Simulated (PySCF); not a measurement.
# C₇H₉N: runs on many settings, part 2 of 3

PySCF 2.14.0. Atoms count from 0. Earlier steps stand in the parts before.

**5. Spin-spin couplings: OPBE/6-31G**

What the job is given:

```
{"job": {"kind": "j", "xc": "OPBE", "basis": "6-31G", "scf": {"guess": "sap"}}, "charge": 0, "multiplicity": 1}
N      1.664234     0.558505     2.821600
C      1.336060     0.092622     1.829830
C      0.916563    -0.478436     0.578950
C      1.059883     0.516363    -0.607597
C     -0.405959     0.581740    -1.036702
C     -0.813398    -0.899852    -0.994707
C     -0.605539    -0.708107     0.514584
C     -1.123571     0.724169     0.315340
H      1.477007    -1.404419     0.417583
H      1.710139     0.125944    -1.389744
H      1.442664     1.485669    -0.286838
H     -0.641847     1.219714    -1.883344
H     -0.172753    -1.615653    -1.507336
H     -1.852628    -1.069253    -1.263231
H     -1.029742    -1.383067     1.252948
H     -0.762928     1.487170     1.002935
H     -2.205183     0.778921     0.225819
```

Method: OPBE/6-31G indirect spin-spin coupling, non-relativistic, gas phase.

Output:

```text
final grid: 137800 points
cycle   1  E = -245.6684989265  dE =  6.951e+01  |g| = 9.334e+00  |ddm| = 5.976e+01
cycle   2  E = -251.6147092832  dE = -5.946e+00  |g| = 8.790e+00  |ddm| = 7.449e+01
cycle   3  E = -303.0292864057  dE = -5.141e+01  |g| = 7.298e+00  |ddm| = 5.119e+01
cycle   4  E = -319.5232972589  dE = -1.649e+01  |g| = 4.830e+00  |ddm| = 2.319e+01
cycle   5  E = -319.9836732700  dE = -4.604e-01  |g| = 3.843e+00  |ddm| = 1.014e+01
cycle   6  E = -326.2988085230  dE = -6.315e+00  |g| = 1.131e+00  |ddm| = 4.647e+00
cycle   7  E = -319.2867384858  dE =  7.012e+00  |g| = 3.826e+00  |ddm| = 4.664e+00
cycle   8  E = -325.6999819418  dE = -6.413e+00  |g| = 1.823e+00  |ddm| = 3.468e+00
cycle   9  E = -326.2616710609  dE = -5.617e-01  |g| = 1.150e+00  |ddm| = 1.036e+00
cycle  10  E = -326.5411396046  dE = -2.795e-01  |g| = 5.914e-01  |ddm| = 7.224e-01
cycle  11  E = -326.6417135875  dE = -1.006e-01  |g| = 1.938e-01  |ddm| = 1.040e+00
cycle  12  E = -326.6479214729  dE = -6.208e-03  |g| = 1.247e-01  |ddm| = 3.039e-01
cycle  13  E = -326.6507653493  dE = -2.844e-03  |g| = 5.012e-02  |ddm| = 1.248e-01
cycle  14  E = -326.6513503048  dE = -5.850e-04  |g| = 1.053e-02  |ddm| = 5.842e-02
cycle  15  E = -326.6513769435  dE = -2.664e-05  |g| = 2.560e-03  |ddm| = 1.468e-02
cycle  16  E = -326.6513787182  dE = -1.775e-06  |g| = 6.657e-04  |ddm| = 4.887e-03
cycle  17  E = -326.6513788285  dE = -1.103e-07  |g| = 1.568e-04  |ddm| = 9.148e-04
cycle  18  E = -326.6513788345  dE = -6.038e-09  |g| = 4.288e-05  |ddm| = 2.100e-04
cycle  19  E = -326.6513788350  dE = -5.189e-10  |g| = 6.868e-06  |ddm| = 7.033e-05
converged SCF energy = -326.6513788350

Indirect spin-spin couplings (Hz)
  i      j    bonds     total        FC       PSO       DSO        SD
  0 N    1 C    1     -7.191    -4.799     1.639    -0.046    -3.985
  0 N    2 C    2      4.418     4.043     0.398     0.052    -0.075
  0 N    3 C    3     -0.981    -0.915    -0.085     0.022    -0.004
  0 N    6 C    3     -0.878    -0.947     0.067     0.020    -0.017
  0 N    8 H    3     -1.656    -1.753    -0.129     0.177     0.049
  0 N   14 H    4      0.185     0.090     0.064     0.062    -0.031
  1 C    2 C    1     69.335    70.595    -1.585     0.325         -
  1 C    3 C    2     -3.281    -3.210    -0.136     0.065         -
  1 C    4 C    3      0.340     0.335     0.025    -0.021         -
  1 C    5 C    3      5.883     5.898     0.039    -0.054         -
  1 C    6 C    2     -2.648    -2.633    -0.094     0.079         -
  1 C    7 C    3      1.240     1.214    -0.029     0.056         -
  1 C    8 H    2     -7.559    -7.541    -0.112     0.095         -
  1 C    9 H    3      2.840     2.950     0.077    -0.187         -
  1 C   10 H    3      6.809     6.574    -0.136     0.371         -
  1 C   11 H    4     -0.271    -0.123     0.140    -0.289         -
  1 C   12 H    4     -0.563    -0.492     0.134    -0.206         -
  1 C   13 H    4      1.137     1.288     0.162    -0.314         -
  1 C   14 H    3      1.062     0.984    -0.047     0.125         -
  1 C   16 H    4     -0.274    -0.136     0.088    -0.226         -
  2 C    3 C    1     42.919    42.353     0.277     0.289         -
  2 C    4 C    2      2.765     2.737    -0.042     0.070         -
  2 C    5 C    2      3.230     3.213    -0.053     0.070         -
  2 C    6 C    1     46.270    46.334    -0.378     0.314         -
  2 C    7 C    2     -0.930    -0.900    -0.097     0.068         -
  2 C    8 H    1    156.678   154.781     0.604     1.293         -
  2 C    9 H    2     -2.760    -2.864     0.071     0.032         -
  2 C   10 H    2     -3.895    -3.993     0.069     0.029         -
  2 C   11 H    3      6.384     6.612     0.215    -0.442         -
  2 C   12 H    3      3.621     3.441    -0.033     0.214         -
  2 C   13 H    3      9.012     9.220     0.212    -0.420         -
  2 C   14 H    2      0.166     0.184     0.018    -0.036         -
  2 C   15 H    3      3.721     3.626    -0.092     0.187         -
  2 C   16 H    3      7.303     7.542     0.191    -0.430         -
  3 C    4 C    1     42.751    42.986    -0.511     0.276         -
  3 C    5 C    2     -0.987    -0.920    -0.115     0.049         -
  3 C    6 C    2      3.839     3.798    -0.015     0.055         -
  3 C    7 C    2     -0.476    -0.429    -0.099     0.052         -
  3 C    8 H    2     -4.347    -4.443     0.112    -0.016         -
  3 C    9 H    1    146.887   145.212     0.609     1.065         -
  3 C   10 H    1    148.848   147.207     0.549     1.092         -
  3 C   11 H    2      1.621     1.704     0.047    -0.130         -
  3 C   12 H    3      3.727     3.649    -0.062     0.140         -
  3 C   13 H    3      7.234     7.499     0.202    -0.467         -
  3 C   14 H    3      4.538     4.773     0.246    -0.481         -
  3 C   15 H    3      3.747     3.667    -0.081     0.161         -
  3 C   16 H    3      7.464     7.728     0.201    -0.465         -
  4 C    5 C    1     31.821    31.458     0.094     0.269         -
  4 C    6 C    2    -11.846   -11.902    -0.061     0.117         -
  4 C    7 C    1     31.610    31.239     0.098     0.272         -
  4 C    8 H    3      0.879     1.043     0.126    -0.291         -
  4 C    9 H    2     -3.133    -3.148     0.035    -0.020         -
  4 C   10 H    2     -3.319    -3.347     0.026     0.003         -
  4 C   11 H    1    145.044   143.472     0.391     1.182         -
  4 C   12 H    2     -4.114    -4.146     0.143    -0.111         -
  4 C   13 H    2     -2.599    -2.678     0.145    -0.066         -
  4 C   14 H    3     12.590    12.958     0.170    -0.538         -
  4 C   15 H    2     -4.107    -4.146     0.127    -0.089         -
  4 C   16 H    2     -2.458    -2.539     0.141    -0.061         -
  5 C    6 C    1     32.613    32.293     0.047     0.273         -
  5 C    7 C    2     -8.185    -8.215    -0.042     0.072         -
  5 C    8 H    3      1.869     1.815    -0.019     0.074         -
  5 C    9 H    3      2.130     2.122    -0.027     0.036         -
  5 C   10 H    3      7.839     8.119     0.183    -0.463         -
  5 C   11 H    2     -3.229    -3.163     0.146    -0.213         -
  5 C   12 H    1    142.552   140.890     0.587     1.076         -
  5 C   13 H    1    147.970   146.309     0.606     1.055         -
  5 C   14 H    2     -2.988    -2.927     0.143    -0.204         -
  5 C   15 H    3     13.631    13.989     0.170    -0.527         -
  5 C   16 H    3      3.762     3.728     0.004     0.030         -
  6 C    7 C    1     32.228    31.896     0.054     0.278         -
  6 C    8 H    2     -4.527    -4.644     0.069     0.049         -
  6 C    9 H    3      0.963     1.139     0.129    -0.305         -
  6 C   10 H    3      0.854     1.027     0.126    -0.299         -
  6 C   11 H    3     12.650    13.035     0.153    -0.538         -
  6 C   12 H    2     -4.239    -4.265     0.124    -0.098         -
  6 C   13 H    2     -1.797    -1.881     0.132    -0.048         -
  6 C   14 H    1    147.318   145.830     0.269     1.219         -
  6 C   15 H    2     -4.429    -4.467     0.103    -0.066         -
  6 C   16 H    2     -1.874    -1.955     0.123    -0.043         -
  7 C    8 H    3      5.756     6.010     0.206    -0.460         -
  7 C    9 H    3      7.294     7.573     0.189    -0.468         -
  7 C   10 H    3      2.178     2.146    -0.031     0.063         -
  7 C   11 H    2     -3.078    -3.021     0.146    -0.203         -
  7 C   12 H    3     12.977    13.346     0.167    -0.536         -
  7 C   13 H    3      3.672     3.642    -0.005     0.035         -
  7 C   14 H    2     -2.919    -2.867     0.138    -0.189         -
  7 C   15 H    1    143.704   142.071     0.511     1.121         -
  7 C   16 H    1    147.786   146.108     0.604     1.074         -
  8 H    9 H    3      9.339     8.988    -0.362     0.714         -
  8 H   10 H    3      2.341     3.446     0.751    -1.857         -
  8 H   11 H    4     -1.443    -0.430     0.843    -1.856         -
  8 H   12 H    4      0.325    -0.472    -0.699     1.496         -
  8 H   13 H    4     -0.931    -0.077     0.632    -1.485         -
  8 H   14 H    3      1.505     1.722     0.152    -0.369         -
  8 H   15 H    4     -1.399    -0.374     0.804    -1.829         -
  8 H   16 H    4      0.327     1.420     0.934    -2.027         -
  9 H   10 H    2    -17.831   -16.852     0.846    -1.825         -
  9 H   11 H    3      1.178     1.571     0.145    -0.539         -
  9 H   13 H    4     -1.021    -0.094     0.633    -1.559         -
  9 H   14 H    4     -1.217    -0.168     0.851    -1.900         -
  9 H   15 H    4     -1.384    -0.368     0.720    -1.736         -
  9 H   16 H    4      0.943     2.082     0.906    -2.045         -
 10 H   11 H    3      1.306     1.670     0.121    -0.484         -
 10 H   12 H    4     -1.353    -0.347     0.726    -1.732         -
 10 H   13 H    4      0.978     2.101     0.901    -2.024         -
 10 H   14 H    4     -1.127    -0.052     0.858    -1.933         -
 10 H   15 H    4      0.167    -0.592    -0.737     1.496         -
 10 H   16 H    4     -0.973    -0.066     0.613    -1.520         -
 11 H   12 H    3     -0.760     0.069     0.479    -1.308         -
 11 H   13 H    3      2.884     3.255     0.155    -0.525         -
 11 H   14 H    4      4.994     6.291     1.025    -2.322         -
 11 H   15 H    3     -0.735     0.063     0.451    -1.250         -
 11 H   16 H    3      2.867     3.230     0.147    -0.509         -
 12 H   13 H    2    -14.478   -13.345     0.926    -2.059         -
 12 H   14 H    3     -0.753     0.038     0.466    -1.257         -
 12 H   15 H    4      7.717     8.985     0.988    -2.255         -
 12 H   16 H    4     -1.320    -0.090     0.810    -2.040         -
 13 H   14 H    3      2.795     3.141     0.146    -0.492         -
 13 H   15 H    4     -1.272    -0.064     0.794    -2.003         -
 13 H   16 H    4     -0.173    -0.811    -0.702     1.340         -
 14 H   15 H    3     -0.709     0.044     0.430    -1.183         -
 14 H   16 H    3      2.761     3.096     0.138    -0.473         -
 15 H   16 H    2    -14.820   -13.730     0.866    -1.956         -
```

It took 37 s on 1 thread of Intel Xeon Platinum 8259CL at 2.50GHz, shared host.

This basis has no tight s functions, so the Fermi-contact terms are rough.

Couplings of 1 Hz or more over one to four bonds, nine at most for each number (isotopes 13C, 1H, 15N):

```
   pair  bonds  J (Hz)  Fermi contact (Hz)  dihedral (°)
  C2–H8      1   156.7               154.8             –
 C3–H10      1   148.8               147.2             –
 C5–H13      1   148.0               146.3             –
 C7–H16      1   147.8               146.1             –
 C6–H14      1   147.3               145.8             –
  C3–H9      1   146.9               145.2             –
 C4–H11      1   145.0               143.5             –
 C7–H15      1   143.7               142.1             –
 C5–H12      1   142.6               140.9             –
 H9–H10      2   -17.8               -16.9             –
H15–H16      2   -14.8               -13.7             –
H12–H13      2   -14.5               -13.3             –
  C4–C6      2   -11.8               -11.9             –
  C5–C7      2    -8.2                -8.2             –
  C1–H8      2    -7.6                -7.5             –
  C6–H8      2    -4.5                -4.6             –
 C6–H15      2    -4.4                -4.5             –
  N0–C2      2     4.4                 4.0             –
 C5–H15      3    13.6                14.0             –
 C7–H12      3    13.0                13.3             –
 C6–H11      3    12.7                13.0             –
 C4–H14      3    12.6                13.0             –
  H8–H9      3     9.3                 9.0            -1
 C2–H13      3     9.0                 9.2          -179
 C5–H10      3     7.8                 8.1          -163
 C3–H16      3     7.5                 7.7          -179
 C2–H16      3     7.3                 7.5           179
H12–H15      4     7.7                 9.0             –
H11–H14      4     5.0                 6.3             –
 H8–H11      4    -1.4                -0.4             –
 H8–H15      4    -1.4                -0.4             –
 H9–H15      4    -1.4                -0.4             –
H10–H12      4    -1.4                -0.3             –
H12–H16      4    -1.3                -0.1             –
H13–H15      4    -1.3                -0.1             –
 H9–H14      4    -1.2                -0.2             –
```

The spin-dipole term was solved for some atoms only; pairs without it lack that part.

Quadrupole couplings from the field gradients of the same density:

```
atom  isotope  eQq/h (MHz)     η
  N0      14N       -2.760  0.05
```

Joined with the shifts from before (PBE0/pcSseg-1, scaled to CDCl3), the couplings predict the line list below for 400 MHz.

1H NMR δ 2.56 (dtq, J = 5.0, 2.8, 1.3 Hz, 1H), 2.53 (m, 1H), 2.44 (dtq, J = 5.0, 2.9, 1.3 Hz, 1H), 2.07 (m, 1H), 1.95 (m, 1H), 1.78 (dtq, J = 14.5, 2.8, 1.1 Hz, 1H), 1.78 (dtt, J = 14.8, 2.8, 1.1 Hz, 1H), 1.46 (ddq, J = 14.8, 7.7, 1.4 Hz, 1H), 0.89 (ddt, J = 14.5, 7.7, 1.3 Hz, 1H).

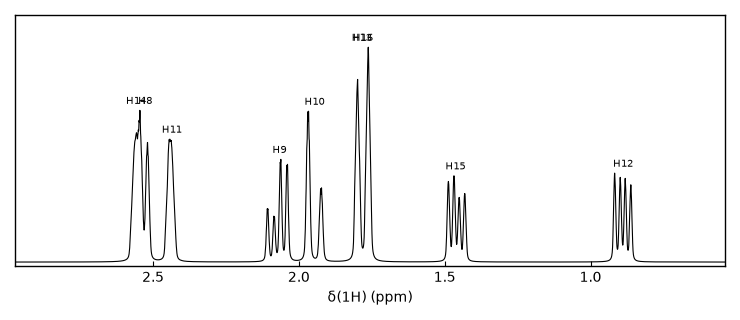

Simulated proton spectrum at 400 MHz, by exact diagonalisation of each spin system; lines 1.2 Hz wide, exchangeable protons uncoupled.

[end of part 2 of 3]
